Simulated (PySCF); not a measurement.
C$_{4}$H$_{4}$AuSe$_{4}$ (Au(eds)2) (doublet)

The calculation's input:

```
{"job": {"kind": "hepr", "xc": "PBE", "basis": {"default": "x2c-SVPall-2c", "Au": "dyall-v2z", "Se": "dyall-v2z"}, "rel": "so"}, "charge": 0, "multiplicity": 2}
Au     0.000080     0.000050     0.010800
Se     2.459580    -0.049470    -0.128140
C      2.752370     1.795640    -0.126670
C      1.809100     2.745660    -0.063350
Se    -0.034260     2.464100     0.041540
H      3.801800     2.058740    -0.185020
H      2.078290     3.795470    -0.067850
Se    -2.459640     0.049010     0.154890
C     -2.752280    -1.796130     0.124910
C     -1.809320    -2.745750     0.056350
Se     0.035850    -2.462890    -0.032950
H     -3.802550    -2.059370     0.172170
H     -2.079010    -3.795080     0.043320
```

Command:

```sh
OMP_NUM_THREADS=2 python heavy_run.py task.json out
```

Geometry: GFN2-xTB.

The calculation used PBE/x2c-SVPall-2c Au:dyall-v2z Se:dyall-v2z, SCF density, gas phase, X2C (PySCF).

Q: What will maps of the electron density, electron localisation function and spin density show?

A: C–C (1.34 Å): ρ is about 2.2 e/Å³ halfway; the ELF peaks at about 0.90 between the atoms (a short, multiple covalent bond).
C–Se (1.87 Å): the density is about 1.1 e/Å³ at the midpoint; the ELF peaks at about 0.90 between the atoms; localised, covalent bonding.
Au–Se (2.46 Å): ρ is about 0.6 e/Å³ halfway; the ELF peaks at about 0.70 in the valence shell of Se, 1.0 Å from its nucleus, and is about 0.45 at the midpoint.
C–H (1.08 Å): the density is about 2 e/Å³ at the midpoint; the ELF climbs to about 1 towards the hydrogen, as it does in any bond to H (a covalent bond by its length).
The unpaired spin (1 electron) lies mostly on Se2 (about 0.2), Se5 (about 0.2), Se8 (about 0.2) and Se11 (about 0.2), in electrons by Hirshfeld's partition.

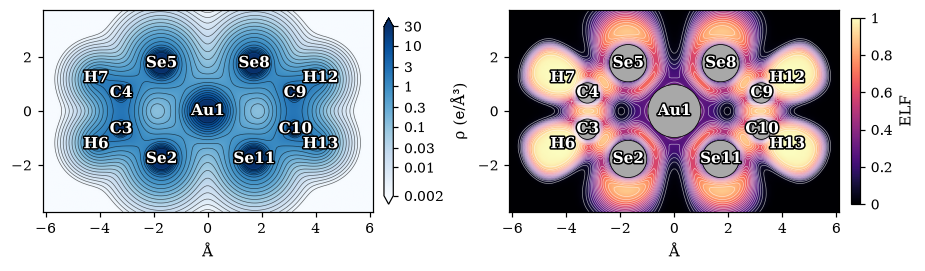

Computed electron density and electron localisation function on the molecular plane, in this order. Grey discs cover the atomic cores in the ELF map. 

Time and hardware: the PySCF run behind this (13 atoms in its input) needed 13 min on 2 threads of Intel Xeon at 2.7 GHz, with a peak memory of 4.2 GiB. The host was shared with other jobs.
